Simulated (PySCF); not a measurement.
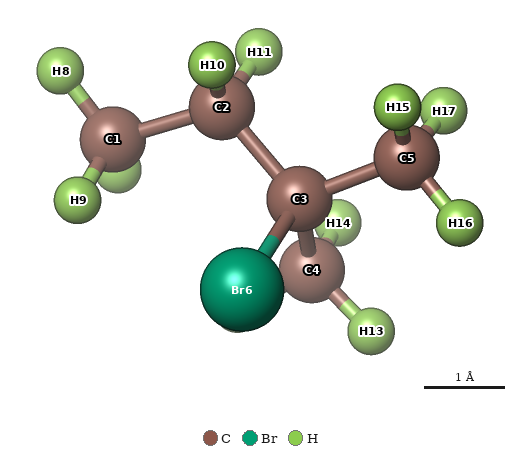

Figure 1. The structure (ball-and-stick view, seen at a tilt; atoms are numbered from 1 in the order of the input). Bond lengths as drawn: Br–C 2.00 Å, C–C 1.52 to 1.53 Å and C–H 1.09 Å.

# Run report: C₅H₁₁Br, NMR shielding calculation

C₅H₁₁Br (tert-amyl bromide), SMILES CCC(C)(C)Br, computed with GIAO PBE0/pcSseg-1 NMR shielding, non-relativistic, gas phase (PySCF 2.14.0).

The geometry comes from this level: GFN2-xTB, NEB image 0 of 0 to 8. It belongs to a series of runs on one base structure; here: NEB image 0 of 0 to 8. Figures and captions count atoms from 1; the log counts them from 0 in places.

## Input file
```
{"job": {"kind": "nmr", "xc": "PBE0", "basis": "pcSseg-1", "pop": false}, "charge": 0, "multiplicity": 1}
C      1.866900    -0.842700     0.198000
C      0.748500     0.020200     0.770000
C     -0.337200     0.415400    -0.229400
C     -0.926200    -0.767200    -0.978100
C     -1.425500     1.227900     0.455700
Br     0.497800     1.619800    -1.595100
H      1.504000    -1.830400    -0.075600
H      2.650800    -0.965200     0.941700
H      2.304800    -0.373700    -0.680400
H      1.181900     0.932400     1.188600
H      0.262000    -0.517600     1.589600
H     -0.174600    -1.263900    -1.586500
H     -1.731200    -0.439600    -1.633600
H     -1.330600    -1.485500    -0.265700
H     -1.000300     2.081100     0.981400
H     -2.148500     1.597700    -0.269000
H     -1.949600     0.603200     1.178400
```

The first line tells a small driver script what to run in PySCF; the rest is the geometry in Å.

Hardware: 1 CPU thread, shared host.

Command:
```bash
OMP_NUM_THREADS=1 python <driver script> task.json out
```

## The program's output
```
coarse grid: 60424 points
cycle   1  E = -2770.4305623998  dE = -8.329e-01  |g| = 7.745e-01  |ddm| = 3.482e+00
cycle   2  E = -2770.4347564215  dE = -4.194e-03  |g| = 5.130e-01  |ddm| = 6.553e-01
cycle   3  E = -2770.4782716789  dE = -4.352e-02  |g| = 1.265e-01  |ddm| = 3.873e-01
cycle   4  E = -2770.4819485049  dE = -3.677e-03  |g| = 2.410e-02  |ddm| = 1.073e-01
cycle   5  E = -2770.4820371791  dE = -8.867e-05  |g| = 7.663e-03  |ddm| = 2.448e-02
cycle   6  E = -2770.4820523191  dE = -1.514e-05  |g| = 1.441e-03  |ddm| = 9.082e-03
cycle   7  E = -2770.4820528370  dE = -5.179e-07  |g| = 5.411e-04  |ddm| = 2.106e-03
final grid: 128208 points
cycle   8  E = -2770.4821188814  dE = -3.541e-08  |g| = 6.697e-04  |ddm| = 2.570e-03
cycle   9  E = -2770.4821188074  dE =  7.399e-08  |g| = 8.685e-04  |ddm| = 1.381e-03
cycle  10  E = -2770.4821189884  dE = -1.810e-07  |g| = 8.083e-05  |ddm| = 8.101e-04
cycle  11  E = -2770.4821189901  dE = -1.683e-09  |g| = 9.396e-06  |ddm| = 8.639e-05
cycle  12  E = -2770.4821189901  dE = -2.092e-11  |g| = 3.110e-06  |ddm| = 1.250e-05
```

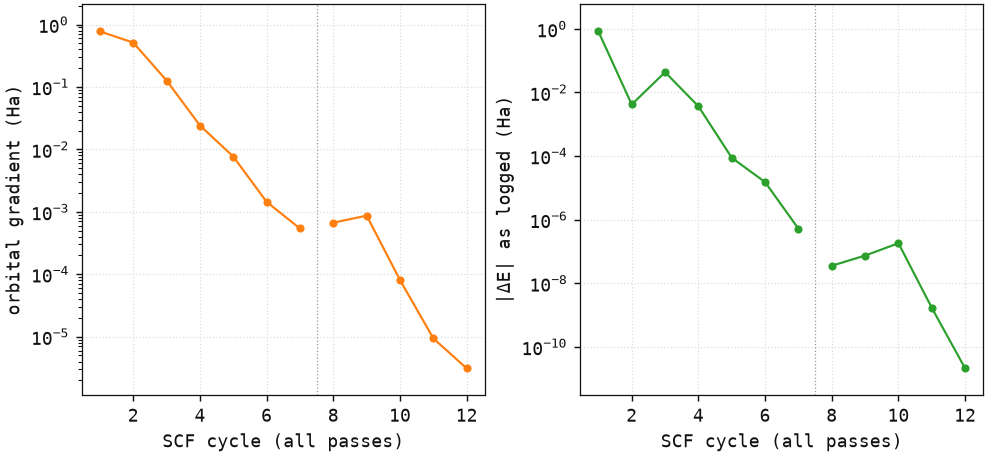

Figure 2. Convergence of the self-consistent field: orbital gradient and size of the energy change against the SCF cycle. The dotted line marks the change from a coarse to the final integration grid. The first 7 cycles use a coarse grid, the final grid takes over at cycle 8, and the field converges after 12 cycles in all.

```
converged SCF energy = -2770.4821189901

GIAO shielding tensors (ppm)
atom      isotropic    diamagn.    paramagn.     s11        s22        s33       span
  0 C      174.112     246.238     -72.126    164.171    171.678    186.488     22.318
  1 C      143.247     247.276    -104.030    126.516    134.762    168.462     41.945
  2 C      105.510     244.617    -139.107     70.622     87.166    158.741     88.119
  3 C      153.536     247.328     -93.791    129.530    147.926    183.153     53.622
  4 C      147.787     246.278     -98.491    125.808    134.702    182.851     57.044
  5 Br    1984.302    3124.329   -1140.027   1353.153   1632.308   2967.444   1614.290
  6 H       30.599      30.110       0.489     25.748     29.300     36.747     10.998
  7 H       30.590      28.245       2.345     25.718     27.358     38.694     12.976
  8 H       29.930      29.811       0.119     24.104     31.917     33.769      9.665
  9 H       29.681      31.539      -1.858     25.553     29.008     34.481      8.928
 10 H       30.141      31.833      -1.692     25.138     29.373     35.912     10.774
 11 H       29.587      30.706      -1.119     25.976     28.281     34.505      8.528
 12 H       29.851      30.409      -0.558     26.074     28.120     35.359      9.286
 13 H       30.753      30.846      -0.093     26.635     27.230     38.395     11.760
 14 H       29.693      30.031      -0.338     26.089     27.533     35.458      9.369
 15 H       29.600      30.053      -0.452     25.429     27.941     35.432     10.002
 16 H       30.352      30.186       0.165     26.300     27.249     37.506     11.206
```

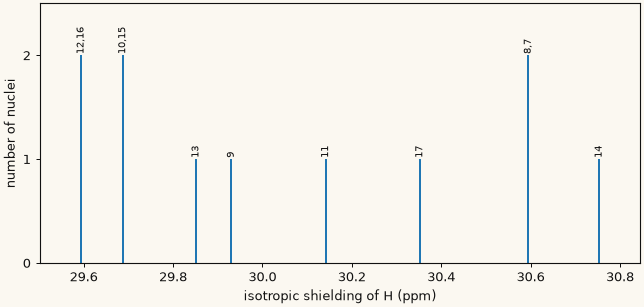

Figure 3. Isotropic shieldings of the hydrogen nuclei in this fixed geometry, labelled by atom number; shielding grows to the right, so chemical shift grows to the left. The least shielded is H12 (29.6 ppm), the most shielded H14 (30.8 ppm).

## Summary

```tsv
quantity	value
outcome	converged
total energy	−2770.482119 hartree
HOMO	−7.66 eV
LUMO	0.00 eV
dipole moment	2.31 D
isotropic shielding, C	105.5 to 174.1 ppm
isotropic shielding, Br	1984.3 ppm
isotropic shielding, H	29.6 to 30.8 ppm
wall time	67 s
peak memory	0.85 GiB
```

Spin–orbit coupling is left out, which matters for the heavy atoms.

Hardware used: one thread of AMD EPYC. The machine was shared with other jobs.
